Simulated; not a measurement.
# Run report: CmSi2, phonon calculation

System: CmSi2 (I4₁/amd, 6 atoms in the cell).
Method: DFT PBEsol, scalar-relativistic, plane waves, PAW.

It belongs to a series of runs on one base structure; here: phonons by finite displacements.

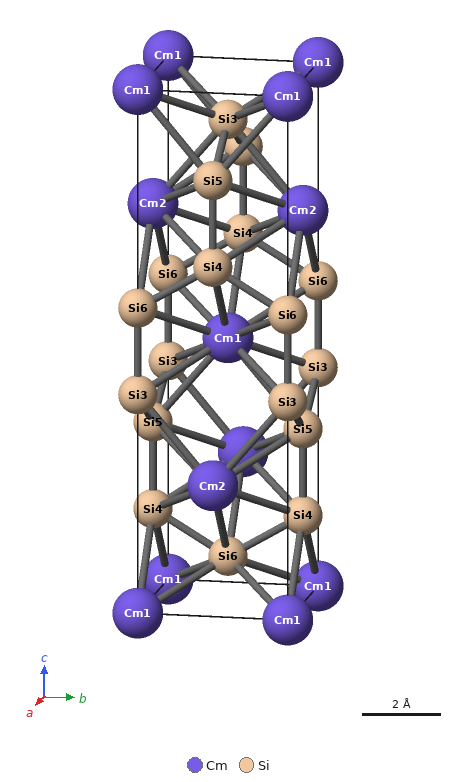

**Figure 1.** The input geometry (ball-and-stick view of the cell 2 times as large as that of the calculation, set on its symmetry axes, seen slightly off an axis; atoms are numbered from 1 in the order of the input).

**Input**
```yaml
crystal:
  lattice:
    - [-1.986801523, 1.986801523, 6.9810157764]
    - [1.986801523, -1.986801523, 6.9810157764]
    - [1.986801523, 1.986801523, -6.9810157764]
  atoms:
    - { symbol: Cm, position: [0.0, 0.0, 0.0], spin: 7.01 }
    - { symbol: Cm, position: [0.75, 0.25, 0.5], spin: 7.01 }
    - { symbol: Si, position: [0.4172256501, 0.4172256501, 0.0] }
    - { symbol: Si, position: [0.1672256501, 0.6672256501, 0.5] }
    - { symbol: Si, position: [0.3327743499, 0.8327743499, 0.5] }
    - { symbol: Si, position: [0.5827743499, 0.5827743499, 0.0] }
basis:
  ecutwfc: 420
  ecutrho_ratio: 4
kpoints:
  mp_grid: { grid: [12, 12, 12] }
hamiltonian:
  xc: pbesol
scf:
  occupations: { method: gaussian, width: 0.15 }
  lower_state_search: "off"
output: {}
magnetization:
  spin_polarized: true
phonons:
  method: fd
  supercell: [2, 2, 2]
  qpath:
    path:
      - [[0.0, 0.0, 0.0], [0.0, 0.0, 0.5], [0.25, 0.25, 0.25], [0.0, 0.5, 0.0], [0.0, 0.0, 0.0], [0.5, 0.5, -0.5], [0.27024938, 0.72975062, -0.27024938]]
      - [[-0.27024938, 0.27024938, 0.27024938], [0.0, 0.0, 0.0]]
      - [[0.0, 0.0, 0.5], [-0.04049876, 0.04049876, 0.5]]
      - [[0.5, 0.5, -0.04049876], [0.5, 0.5, -0.5]]
    npoints: 6
  temperatures: { t_min: 0, t_max: 1000, t_step: 100 }
  masses: [{ species: Cm, mass: 247.0 }]
checkpoint:
  read: start.run
  write: ck
  compress: false
  write_wavefunctions: false
  write_every: 100000
```

Machine: 4 threads of Arm Neoverse V2, 24 GiB of memory available, shared host.

Launched with:
```bash
dft run input.yaml --threads 4 --pin off --max-ram 8192MiB --backend cpu --events-out ev --progress --plain --runs-dir out
```

**What the program printed**
```
Warning: phonons: the dynamical matrix that this run interpolates holds no multipole term above the dipole-dipole one, and a site of this crystal is no centre of inversion, so its interpolated transverse optical and acoustic branches and sound speeds can stay off near Gamma, and the density of states and the thermodynamics with them. What a run solves at a wave vector of phonons.qpoints, Gamma apart, where the deck admits one, is free of this, and under fd what a larger phonons.supercell samples
Engine: dft, aarch64-unknown-linux-gnu
Pseudopotentials: kind: paw
Pseudopotential: Cm, paw, valence charge 18, recommended cutoff 420 eV (normal), Cm.paw
Pseudopotential: Si, paw, valence charge 4, recommended cutoff 420 eV (normal), Si.paw
Functional definition: PBEsol
  exchange = pbesol_x
  correlation = pbesol_c
Error: memory limit exceeded: the `cold-start seed` phase of `displaced supercell` needs 19.39 GiB against the run's memory maximum of 8.00 GiB; largest carriers: wavefunctions 18.41 GiB, unmodelled-tail allowance 0.36 GiB, ion tables 0.28 GiB, plane-wave basis 0.16 GiB, trial-orbital tables 0.10 GiB; this run sums exchange and correlation above basis.xc_grid: 1 (its plan line states the level, which a resume's fixed deck keeps): xc box scratch, where this phase holds it, is freed by typing basis.xc_grid: 1 where that is served, the dense box, on which forces and the stress change with where the atoms sit on the grid; above 1 it holds sets of fields, each of the dense FFT grid's size, one where xc_sum_sets_ram_shed is told, and more where that grid is small for the threads, which a lower --threads can ease, or where more sets divide its points along the first axis more evenly among the threads; basis.xc_grid: 2 can take less where it holds more than four sets; beside a kernel that the sum folds it holds no such fields, which stand under nonlocal-correlation fold; on files that bring a core charge a lower level frees more under converged xc re-evaluation or converged xc re-evaluation excess, where this phase holds it, and far more under ion tables or, behind the SCF, source scf tables, which hold that charge on the exchange–correlation grid, the cube of the level in points for each point of the dense grid (where the key is left out runs that use forces, runs that use the stress, dielectric runs by a finite field, finite-displacement phonons, runs of phonons.displacement_patterns under a GGA or a meta-GGA, phonons by method: dfpt, dielectric runs by the response, runs on support functions, runs on PAW files under a meta-GGA or a hybrid on one, runs at kind: all_electron or under a hybrid on a GGA, runs under a text's formulas of a gradient, and runs on PAW files that evaluate rPW86 or Becke's exchange or LYP's correlation can take a finer level, which can go by the root key accuracy; a number is taken as typed; a frozen pass over a finer state takes that state's level too); a lower level also moves a phonon response's frequencies, a U that a linear-response series measures and a field's Born charges, by the response (dielectric, § Limitations, in the input reference) or by a finite field; with basis.ecutrho_ratio left out a phonons.method: dfpt run under a GGA can take a denser grid at level 1, and more memory; under checkpoint.post_process_only, output.atomic_orbital_hamiltonian's pass stands at its saved state's level: that level is lowered only in the run that saves the state, and a lower --threads takes less chiefly on a dense grid that is small for the threads; a later phase of this entry needs more than this one; wavefunction blocks cannot be spilled: a `phonons` calculation is not among those that spill (`scf`, `evaluate`, and `md` and `relax` at a fixed cell)
with nothing else changed it takes a maximum of at least 19.40 GiB, with nothing to spare, and 21.34 GiB leaves up to a tenth: --max-ram 21.34GiB where that set the maximum, else more of the term that did, and with no share typed, where 21.34 GiB is over 0.88 of the host's memory or its container's limit, a share of 0.88 or more that holds the maximum too (--max-ram-frac F), where one does; The budget is ten elevenths of this run's memory maximum, which was set by `override`, `--max-ram`. Only more of that lifts it, as far as the next of its terms, where there is one: `probe`, the memory found free on the host or within its container's limit (plus what this process already holds); `hard-limit-fraction`, `--max-ram-frac`'s share of the host's memory or its container's limit, at most the whole. Or run on fewer --threads (every phase holds memory for each worker), or reduce the deck (k-points, bands, cutoff, basis.xc_grid; a resume cannot: its deck is fixed); --dry-run prints the memory plan (there is none under scf.eigensolver.kind: dense, nor of a phonons: deck that is refused for the q-mesh of its integrals; under relax.cell it leaves out what runs after the relaxation; the manual's page Python interface lists what else it leaves out, under The engine at run.memory_plan())
```

**What the run reported**

```json
{"quantity": "outcome", "value": "refused by the program"}
{"quantity": "space group (tolerance 0.01 Å)", "value": "I4₁/amd (141)"}
```

**Diagnosis**

The program refused the input: “memory limit exceeded: the `cold-start seed` phase of `displaced supercell` needs 19.39 GiB against the run's memory maximum of 8.00 GiB; largest carriers: wavefunctions 18.41 GiB, unmodelled-tail allowance 0.36 GiB, ion tables 0.28 GiB, plane-wave basis 0.16 GiB, trial-orbital tables 0.10 GiB …”
